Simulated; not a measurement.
## PbO (invented, zincblende type): band edges, effective masses and transport

Aim: where do the bands of PbO (invented, zincblende type) have their extrema, how heavy are electrons and holes, and what Seebeck coefficient follows?

Main program and level: unnamed code; DFT PBE, scalar-relativistic, plane waves, PAW; PAW set soft_1.

## (1) The starting structure

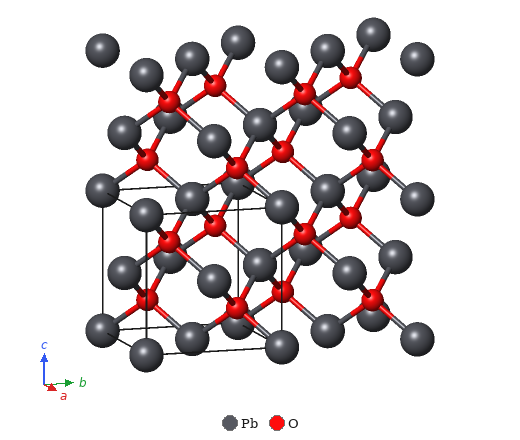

The starting structure, seen slightly off an axis (lead dark grey, oxygen red). 1×2×2 cells are drawn. This picture shows the conventional cell, with its axes. Bonds to atoms that aren't drawn are left out. Some periodic images of atoms are drawn too.

## (2) A first look on a coarse mesh

A cheap first run: it tells metal from semiconductor and sets the mesh and the occupations of what follows.

input.yaml reads:

```yaml
crystal:
  lattice:
    - [0.0, 2.48261, 2.48261]
    - [2.48261, 0.0, 2.48261]
    - [2.48261, 2.48261, 0.0]
  atoms:
    - { symbol: Pb, position: [0.0, 0.0, 0.0] }
    - { symbol: O, position: [0.75, 0.75, 0.75] }
kpoints:
  mp_grid: { grid: [6, 6, 6] }
hamiltonian:
  xc: pbe
  pseudopotentials: { kind: paw, paw: { folder: soft_1 } }
scf:
  occupations: { method: gaussian, width: 0.1 }
output:
  forces: true
  stress: true
  eigenvalues: true
```

Launch:

```
$ dft run input.yaml --threads 4 --pin off --max-ram 10240MiB --backend cpu --events-out ev --progress --plain --runs-dir out
```

Numbers of over 12 decimals in the logs are rounded to 6 here.

Output:

```text
Engine: dft, aarch64-unknown-linux-gnu
Pseudopotentials: kind: paw
Pseudopotential: Pb, paw, valence charge 14, recommended cutoff 420 eV (normal), soft_1/Pb.paw
Pseudopotential: O, paw, valence charge 6, recommended cutoff 420 eV (normal), soft_1/O.paw
Functional definition: PBE
  parameter kappa = 0.804
  parameter beta = 0.066725
  exchange = pbe_x(kappa = kappa, mu = beta*pi^2/3)
  correlation = pbe_c(beta = beta)
Crystal: 2 atoms, lattice volume = 30.602 Å³
Basis set: ecut = 420 eV, 609 PW (Γ), exchange–correlation on 48×48×48 points (8 copies of the dense FFT grid, shifted against one another)
Bands: 14, of which v1, the nominal top of the filled ones, is band 10 counted from 1 (9 counted from 0)
Symmetry: 24 space group operations
Space group: F-43m (ITA 216), of the structure as read, at distance tolerance 3.1e-5 Å
k-points: 16 of 216 (time reversal used)
Non-local potential: Pb, projectors of the file, l = 0: 2, l = 1: 2, l = 2: 2, l = 3: 1
Non-local potential: O, projectors of the file, l = 0: 2, l = 1: 2, l = 2: 1
PAW form: soft (Blöchl's): semilocal exchange-correlation on the pseudo side does not see the compensation charge
PAW one-centre angular grid: Pb, 590 points (default); XC on 64 Gauss nodes
PAW one-centre angular grid: O, 110 points (default); XC on 64 Gauss nodes
Initial density: superposition of atomic densities (chi_scale 0.1, normalization cell, long waves kept (reshape's long-wave potential 0.00 eV rms))
Initial wavefunctions: pseudopotential atomic-orbital guess
Functional: x = pbe(κ = 0.804, μ = 0.219515), c = pbe(β = 0.066725)
SCF iter   1: F=—  HF=-12474.103725 eV  |F-HF|=—  |Δ(HF+E_count)|=         —  Δρ=6.58e-2  dr2=1.50e0  ethr=3.10e-3  ⟨swp⟩=5.7  Hψ=1347  notcnv=0
preconditioner: auto → none  [insulator: Δε(μ)=1.117 eV  Ē_g=19.122 eV  σ=0.100 eV  W_gap=0.77  n_scr=14 (ndim 8)  ℏωp=30.0 eV  f_vac=0.000  D(μ)=0.54/eV (n_scr^D=0)  ε∞_Penn≈3.5]
SCF iter   2: F=—  HF=-12473.805521 eV  |F-HF|=—  |Δ(HF+E_count)|=   2.98e-1  Δρ=2.32e-2  dr2=2.14e-1  ethr=3.10e-3  ⟨swp⟩=3.0  Hψ=559  notcnv=0
SCF iter   3: F=—  HF=-12473.772817 eV  |F-HF|=—  |Δ(HF+E_count)|=   3.27e-2  Δρ=3.32e-3  dr2=2.91e-3  ethr=1.07e-3  ⟨swp⟩=2.7  Hψ=350  notcnv=0
SCF iter   4: F=—  HF=-12473.773204 eV  |F-HF|=—  |Δ(HF+E_count)|=   3.87e-4  Δρ=8.37e-4  dr2=1.87e-4  ethr=1.46e-5  ⟨swp⟩=3.2  Hψ=450  notcnv=0
SCF iter   5: F=—  HF=-12473.773244 eV  |F-HF|=—  |Δ(HF+E_count)|=   3.98e-5  Δρ=1.21e-4  dr2=2.99e-6  ethr=9.33e-7  ⟨swp⟩=2.8  Hψ=361  notcnv=0
SCF iter   6: F=—  HF=-12473.773266 eV  |F-HF|=—  |Δ(HF+E_count)|=   2.25e-5  Δρ=1.41e-5  dr2=2.76e-8  ethr=5.00e-10  ⟨swp⟩=6.8  Hψ=1429  notcnv=0
SCF iter   7: F=-12473.773266 eV  HF=-12473.773266 eV  |F-HF|=1.13e-10  |Δ(HF+E_count)|=   3.13e-8  Δρ=1.16e-6  dr2=4.65e-10  ethr=1.38e-10  ⟨swp⟩=2.8  Hψ=800  notcnv=0
SCF 1 converged in 7 iterations: F = -12473.773266 eV  dr2 = 4.65e-10
  greatest PAW one-centre occupation: 0.980 electrons in one spin orbital (limit 2), on the Pb atom at site 0 (counted from 0), in its partial waves of l = 2
SCF converged after 7 iterations
Free energy (F): -12473.773266 eV
Harris-Foulkes:  -12473.773266 eV  (|F-HF|=1.13e-10)
Internal energy: -12473.770697 eV  (E = F + TS)
E sigma→0 (E₀):  -12473.771982 eV
Entropy (-TS):   -0.002569 eV (-1.284 meV/atom)
Fermi energy:    14.541568 eV
--- Per-component energies (eV) ---
  E_band       = 26.046189
  E_kinetic    = 474.269647
  E_local      = -1204.490048  (includes V_loc(G=0)·N_el)
  E_nonlocal   = 359.883030
  E_hartree    = 472.309795
  E_xc         = -281.533834
  E_vxc        = -234.822143  (∫ρ·V_xc dr)
  E_paw        = -10556.449588  (= ΣΔE_a)
  E_vpaw       = -313.413947  (= ΣTr[D̂ρ^β])
  E_aug_tail   = 0.000748  (compensation charges beyond the density's cutoff)
  E_ewald      = -1737.760447
  E_smearing   = -0.002569  (= −TS)
  E_closure    = -0.000000  (closes the sum)
  Σ components = -12473.773266   (vs F -12473.773266, Δ=0.00e0)
--- Forces (eV/Å), atoms counted from 1 ---
  atom   1  Pb     0.00000000    -0.00000000    -0.00000000
  atom   2  O     -0.00000000     0.00000000    -0.00000000
  max |Σ_I F_I| component: 2.78e-16 eV/Å
--- Stress (GPa, compression-positive) ---
       54.930651       0.000000      -0.000000
       -0.000000      54.930651       0.000000
        0.000000       0.000000      54.930651
  P = ⅓ Tr σ = 54.9307 GPa (549.307 kbar)
--- Band table (eV; the first three rows and the last of 16) ---
  k-point 0: bands = [... 6 lower, 6.9066, 10.0647, 10.0647, 10.0647, 20.4405, 20.4405, 20.4405, 24.7671]
  k-point 1: bands = [... 6 lower, 6.2674, 9.8570, 9.8570, 10.4437, 18.3029, 20.6295, 20.6295, 24.8302]
  k-point 2: bands = [... 6 lower, 4.7279, 9.4514, 9.4514, 11.1600, 16.5496, 20.7203, 20.7203, 23.6232]
  k-point 15: bands = [... 6 lower, 4.2113, 7.4873, 7.7497, 14.4927, 15.0884, 19.1284, 19.4994, 23.4112]
```

Elapsed: 0.33 s, on 4 threads of Arm Neoverse V2, shared host; peak memory 0.26 GiB.

Numbers from this step:

```
free energy                  : -12473.7733 eV
energy at zero smearing      : -12473.7720 eV
smearing term TS             : 0.002569 eV
pressure                     : 54.93 GPa
energy per atom              : -6236.8860 eV
volume per atom              : 15.30 Å³/atom
gap on the ground-state mesh : 0 eV
```

The cell starts compressed (54.9 GPa), and the mesh shows no gap.

## (3) Rough relaxation

The start is far from rest, so a rough relaxation on the coarse mesh comes first.

input.yaml: that of step 2 with these lines changed.

```diff
@@ -9,3 +9,3 @@
 kpoints:
-  mp_grid: { grid: [6, 6, 6] }
+  mp_grid: { grid: [8, 8, 8] }
 hamiltonian:
@@ -19 +19,6 @@
   eigenvalues: true
+relax:
+  adjacent_minimum: "off"
+  f_tol: 0.05
+  max_steps: 80
+  cell: { stress_tol: 0.5 }
```

Output:

```text
[...]
Crystal: 2 atoms, lattice volume = 30.602 Å³
Basis set: ecut = 420 eV, 609 PW (Γ), exchange–correlation on 48×48×48 points (8 copies of the dense FFT grid, shifted against one another)
Bands: 14, of which v1, the nominal top of the filled ones, is band 10 counted from 1 (9 counted from 0)
Symmetry: 24 space group operations
[...]
k-points: 29 of 512 (time reversal used)
[...]
SCF iter   1: F=—  HF=-12474.102334 eV  |F-HF|=—  |Δ(HF+E_count)|=         —  Δρ=6.66e-2  dr2=1.53e0  ethr=3.10e-3  ⟨swp⟩=5.8  Hψ=2442  notcnv=0
[...]
SCF iter   7: F=-12473.768050 eV  HF=-12473.768050 eV  |F-HF|=1.87e-9  |Δ(HF+E_count)|=   6.63e-8  Δρ=2.56e-6  dr2=2.87e-9  ethr=5.00e-10  ⟨swp⟩=7.7  Hψ=2085  notcnv=0
SCF 1 converged in 7 iterations: F = -12473.768050 eV  dr2 = 2.87e-9
[...]
relax step   1: F+E_penalty+E_count = -12473.76805016 eV  Δ(F+E_penalty+E_count) = +0.000e0 eV  max|allowed force component| = 8.882e-16 eV/Å  Δτ_max = 0.0000 Å  P = +54.552 GPa  Ω = 30.602 Å³  (7 SCF iters, dr2 threshold 1.00e-7 eV, accepted)
Crystal: 2 atoms, lattice volume = 35.300 Å³
Basis set: ecut = 420 eV, 701 PW (Γ), exchange–correlation on 48×48×48 points (8 copies of the dense FFT grid, shifted against one another)
[...]
iter 1 solved again at ethr=4.38e-4 eV; its pass at ethr=3.10e-3 eV (dr2=8.76e-2 eV) is discarded
[...]
SCF iter   6: F=-12474.899307 eV  HF=-12474.899308 eV  |F-HF|=9.43e-8  |Δ(HF+E_count)|=   7.16e-7  Δρ=1.69e-5  dr2=1.44e-7  ethr=1.00e-9  ⟨swp⟩=8.3  Hψ=2292  notcnv=0
SCF 2 converged in 6 iterations: F = -12474.899307 eV  dr2 = 1.44e-7
relax step   2: F+E_penalty+E_count = -12474.89930750 eV  Δ(F+E_penalty+E_count) = -1.131e0 eV  max|allowed force component| = 4.718e-16 eV/Å  Δτ_max = 0.0000 Å  P = +25.606 GPa  Ω = 35.300 Å³  energy of the carried Pulay correction = -6.717e-3 eV  (6 SCF iters, dr2 threshold 2.00e-7 eV, accepted)
Crystal: 2 atoms, lattice volume = 40.557 Å³
Basis set: ecut = 420 eV, 821 PW (Γ), exchange–correlation on 48×48×48 points (8 copies of the dense FFT grid, shifted against one another)
[...]
SCF iter   6: F=-12475.399837 eV  HF=-12475.399836 eV  |F-HF|=1.11e-7  |Δ(HF+E_count)|=   3.80e-6  Δρ=1.13e-5  dr2=5.06e-8  ethr=1.00e-9  ⟨swp⟩=5.6  Hψ=2302  notcnv=0
SCF 3 converged in 6 iterations: F = -12475.399837 eV  dr2 = 5.06e-8
relax step   3: F+E_penalty+E_count = -12475.39983660 eV  Δ(F+E_penalty+E_count) = -5.005e-1 eV  max|allowed force component| = 1.943e-16 eV/Å  Δτ_max = 0.0000 Å  P = +6.985 GPa  Ω = 40.557 Å³  energy of the carried Pulay correction = -1.319e-2 eV  (6 SCF iters, dr2 threshold 2.00e-7 eV, accepted)
[...]
relax step   4: F+E_penalty+E_count = -12475.45580682 eV  Δ(F+E_penalty+E_count) = -5.597e-2 eV  max|allowed force component| = 5.181e-16 eV/Å  Δτ_max = 0.0000 Å  P = +1.044 GPa  Ω = 42.953 Å³  energy of the carried Pulay correction = -1.584e-2 eV  (6 SCF iters, dr2 threshold 2.00e-7 eV, accepted)
[...]
relax step   5: F+E_penalty+E_count = -12475.45684767 eV  Δ(F+E_penalty+E_count) = -1.041e-3 eV  max|allowed force component| = 3.331e-16 eV/Å  Δτ_max = 0.0000 Å  P = +0.044 GPa  Ω = 43.403 Å³  energy of the carried Pulay correction = -1.632e-2 eV  (5 SCF iters, dr2 threshold 2.00e-7 eV, accepted)
[...]
relax step   6: F+E_penalty+E_count = -12475.56610767 eV  Δ(F+E_penalty+E_count) = -1.093e-1 eV  max|allowed force component| = 2.776e-16 eV/Å  Δτ_max = 0.0000 Å  P = +3.134 GPa  Ω = 43.403 Å³  stress off target by 3.13e0 GPa  SCF on the basis re-selected at this cell (its energy is not comparable with the rows above)  (7 SCF iters)
[...]
relax step   7: F+E_penalty+E_count = -12475.58188035 eV  Δ(F+E_penalty+E_count) = -1.577e-2 eV  max|allowed force component| = 2.683e-16 eV/Å  Δτ_max = 0.0000 Å  P = +0.799 GPa  Ω = 44.857 Å³  energy of the carried Pulay correction = -1.789e-3 eV  (5 SCF iters, dr2 threshold 2.00e-7 eV, accepted)
[...]
relax step   8: F+E_penalty+E_count = -12475.58245929 eV  Δ(F+E_penalty+E_count) = -5.789e-4 eV  max|allowed force component| = 1.388e-16 eV/Å  Δτ_max = 0.0000 Å  P = +0.019 GPa  Ω = 45.402 Å³  energy of the carried Pulay correction = -2.590e-3 eV  (5 SCF iters, dr2 threshold 2.00e-7 eV, accepted)
[...]
SCF iter   5: F=-12475.585151 eV  HF=-12475.585151 eV  |F-HF|=7.55e-10  |Δ(HF+E_count)|=   6.97e-8  Δρ=1.68e-6  dr2=3.85e-10  ethr=1.00e-11  ⟨swp⟩=5.9  Hψ=1806  notcnv=0
SCF 9 converged in 5 iterations: F = -12475.585151 eV  dr2 = 3.85e-10
relax step   9: F+E_penalty+E_count = -12475.58515113 eV  Δ(F+E_penalty+E_count) = -2.692e-3 eV  max|allowed force component| = 2.035e-16 eV/Å  Δτ_max = 0.0000 Å  P = +0.036 GPa  Ω = 45.402 Å³  stress off target by 3.57e-2 GPa  SCF on the basis re-selected at this cell (its energy is not comparable with the rows above)  (5 SCF iters)
[...]
SCF converged after 5 iterations
Free energy (F): -12475.585151 eV
[...]
Internal energy: -12475.585150 eV  (E = F + TS)
E sigma→0 (E₀):  -12475.585151 eV
Entropy (-TS):   -0.000001 eV (-0.000 meV/atom)
Fermi energy:    7.689226 eV
[...]
--- Stress (GPa, compression-positive) ---
        0.035680      -0.000000      -0.000000
       -0.000000       0.035680      -0.000000
        0.000000      -0.000000       0.035680
  P = ⅓ Tr σ = 0.0357 GPa (0.357 kbar)
--- Band table (eV; the first three rows and the last of 29) ---
  k-point 0: bands = [... 6 lower, 0.5974, 5.2990, 5.2990, 5.2990, 12.6088, 12.6088, 12.6088, 15.4008]
  k-point 1: bands = [... 6 lower, 0.4821, 5.2290, 5.2290, 5.3474, 11.5530, 12.6743, 12.6743, 16.5390]
  k-point 2: bands = [... 6 lower, 0.1829, 5.0671, 5.0671, 5.3945, 10.4080, 12.7802, 12.7802, 16.6497]
  k-point 28: bands = [... 6 lower, -0.2524, 3.7746, 3.8361, 7.4199, 9.8920, 10.6630, 12.5741, 16.0683]
--- Relaxed structure (7 steps of the walk, 7 accepted, 2 SCFs on fresh bases) ---
  F+E_penalty+E_count = -12475.58515113 eV   max|allowed force component| = 2.035e-16 eV/Å   (the final SCF, on the basis selected at the relaxed cell)
  cell:  # Å, volume = 45.4017 Å³
    - [0, 2.831483, 2.831483]
    - [2.831483, 0, 2.831483]
    - [2.831483, 2.831483, 0]
  atoms:
    - { symbol: Pb, position: [0, 0, 0] }
    - { symbol: O, position: [0.75, 0.75, 0.75] }
```

Wall time 4 s (4 threads); peak memory 0.31 GiB; 13 s of CPU time.

The steps of the relaxation:

```
step  energy less that of the first step (eV)  largest force component (eV/Å)  pressure (GPa)  volume (Å³)
   1                                   0.0000                          0.0000           54.55        30.60
   2                                  -1.1313                          0.0000           25.61        35.30
   3                                  -1.6318                          0.0000            6.98        40.56
   4                                  -1.6878                          0.0000            1.04        42.95
   5                                  -1.6888                          0.0000            0.04        43.40
  6*                                  -1.7981                          0.0000            3.13        43.40
   7                                  -1.8138                          0.0000            0.80        44.86
   8                                  -1.8144                          0.0000            0.02        45.40
  9*                                  -1.8171                          0.0000            0.04        45.40
```

Relaxation steps marked * repeat the geometry before them on a plane-wave basis chosen anew for their cell, so energy and pressure can jump there.

Forces are held to the 24 operations that the run works with; a distortion that breaks them can't arise in this run.

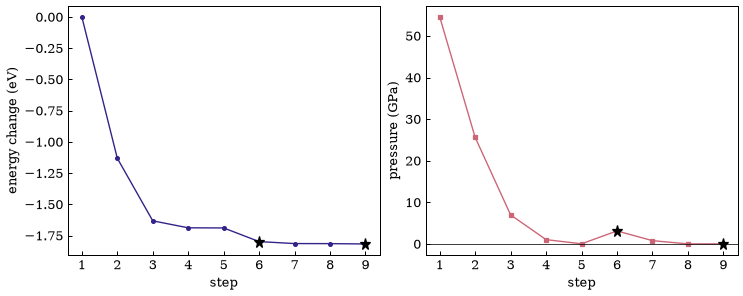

Energy and pressure along the relaxation. Stars mark steps on a basis chosen anew.

```
     cell as run  before  after   change
           a (Å)   3.511  4.004  +14.1 %
           b (Å)   3.511  4.004  +14.1 %
           c (Å)   3.511  4.004  +14.1 %
volume (Å³/atom)   15.30  22.70  +48.4 %
```

The relaxed structure:

```cif
data_structure
_symmetry_space_group_name_H-M 'P 1'
_symmetry_Int_Tables_number 1
_cell_length_a 4.0043
_cell_length_b 4.0043
_cell_length_c 4.0043
_cell_angle_alpha 60.000
_cell_angle_beta 60.000
_cell_angle_gamma 60.000
_cell_volume 45.40
loop_
_atom_site_label
_atom_site_type_symbol
_atom_site_fract_x
_atom_site_fract_y
_atom_site_fract_z
_atom_site_occupancy
Pb1 Pb 0.00000 0.00000 0.00000 1
O2 O 0.75000 0.75000 0.75000 1
```

Numbers from this step:

* free energy: -12475.5852 eV
* pressure: 0.03568 GPa
* energy per atom: -6237.7926 eV
* volume per atom: 22.70 Å³/atom
* VBM k: 0.25, -0.5, -0.25
* CBM k: 0, -0.5, -0.5
* gap on the ground-state mesh: 0.5261 eV
* direct gap on the ground-state mesh: 0.7066 eV

The relaxation ends with a pressure of 0.04 GPa.

## (4) Relaxing the structure

Band edges move by tens of meV for each per cent of volume, so cell and ions are relaxed before anything is read from the bands.

input.yaml, the sections that differ from step 3:

```yaml
crystal:
  lattice:
    - [0.0, 2.8314831287, 2.8314831287]
    - [2.8314831287, 0.0, 2.8314831287]
    - [2.8314831287, 2.8314831287, 0.0]
  atoms:
    - { symbol: Pb, position: [0.0, 0.0, 0.0] }
    - { symbol: O, position: [0.75, 0.75, 0.75] }
kpoints:
  mp_grid: { grid: [12, 12, 12] }
scf:
  occupations: { method: gaussian, width: 0.02 }
relax:
  adjacent_minimum: "off"
  f_tol: 0.005
  max_steps: 80
  cell: { stress_tol: 0.05 }
# hamiltonian, output: as in step 3
```

Output:

```text
[...]
Crystal: 2 atoms, lattice volume = 45.402 Å³
Basis set: ecut = 420 eV, 893 PW (Γ), exchange–correlation on 54×54×54 points (8 copies of the dense FFT grid, shifted against one another)
Bands: 14, of which v1, the nominal top of the filled ones, is band 10 counted from 1 (9 counted from 0)
Symmetry: 24 space group operations
[...]
k-points: 72 of 1728 (time reversal used)
[...]
k-point 71: bands = [... 6 lower, -0.2524, 3.7746, 3.8361, 7.4198, 9.8920, 10.6630, 12.5740, 16.0683]
--- Relaxed structure (1 steps of the walk, 1 accepted, 1 SCFs on fresh bases) ---
[...]
cell:  # Å, volume = 45.4017 Å³
    - [0.0, 2.8314831287, 2.8314831287]
    - [2.8314831287, 0.0, 2.8314831287]
    - [2.8314831287, 2.8314831287, 0.0]
  atoms:
    - { symbol: Pb, position: [0.0, 0.0, 0.0] }
    - { symbol: O, position: [0.75, 0.75, 0.75] }
[key lines of the parts left out:]
SCF converged after 5 iterations
Free energy (F): -12475.585127 eV
Fermi energy:    7.683173 eV
P = ⅓ Tr σ = 0.0345 GPa (0.345 kbar)
```

Elapsed: 2.4 s, on 4 threads; peak memory 0.37 GiB.

Little changed from the start: no atom moved by 0.005 Å and no cell edge by 0.1 %.

Numbers from this step:

```yaml
free_energy: -12475.5851 eV
pressure: 0.03452 GPa
gap_on_the_ground_state_mesh: 0.5262 eV
```

## (5) Tight relaxation

The runs that follow take small differences, which need a base closer to rest than an ordinary relaxation gives.

input.yaml, the sections that differ from step 4:

```yaml
scf:
  occupations: { method: fixed }
relax:
  adjacent_minimum: "off"
  f_tol: 0.001
  max_steps: 60
  cell: { stress_tol: 0.01 }
# crystal, kpoints, hamiltonian, output: as in step 4
```

Output:

```text
[...]
Crystal: 2 atoms, lattice volume = 45.402 Å³
Basis set: ecut = 420 eV, 893 PW (Γ), exchange–correlation on 54×54×54 points (8 copies of the dense FFT grid, shifted against one another)
Bands: 14, of which v1, the nominal top of the filled ones, is band 10 counted from 1 (9 counted from 0)
Symmetry: 24 space group operations
[...]
k-points: 72 of 1728 (time reversal used)
[...]
k-point 71: bands = [... 6 lower, -0.2580, 3.7706, 3.8319, 7.4123, 9.8852, 10.6546, 12.5658, 16.0591]
--- Relaxed structure (3 steps of the walk, 3 accepted, 1 SCFs on fresh bases) ---
[...]
cell:  # Å, volume = 45.4260 Å³
    - [0, 2.831989, 2.831989]
    - [2.831989, 0, 2.831989]
    - [2.831989, 2.831989, 0]
  atoms:
    - { symbol: Pb, position: [0, 0, 0] }
    - { symbol: O, position: [0.75, 0.75, 0.75] }
[key lines of the parts left out:]
SCF converged after 6 iterations
Free energy (F): -12475.585162 eV
Fermi energy:    7.412291 eV
P = ⅓ Tr σ = 0.0011 GPa (0.011 kbar)
```

Elapsed: 4.2 s, on 4 threads; peak memory 0.36 GiB.

Little changed from the start: no atom moved by 0.005 Å and no cell edge by 0.1 %.

This step gave:

```yaml
free_energy: -12475.5852 eV
pressure: 0.001140 GPa
volume_per_atom: 22.71 Å³/atom
gap_on_the_ground_state_mesh: 0.5275 eV
direct_gap_on_the_ground_state_mesh: 0.7079 eV
```

(Part 1 of 3 ends here.)

[Launcher and loader lines and one remark on files are left out of these logs.]

[Logs are printed without paths, hosts, clocks, repeated set-up lines and the standing remarks that a program may print on its own settings, such as how far it seeks lower states.]

[Hosts, paths, dates, database ids (printed as entryN), source tags and the programs' standing remarks are cut or masked in the printed files.]
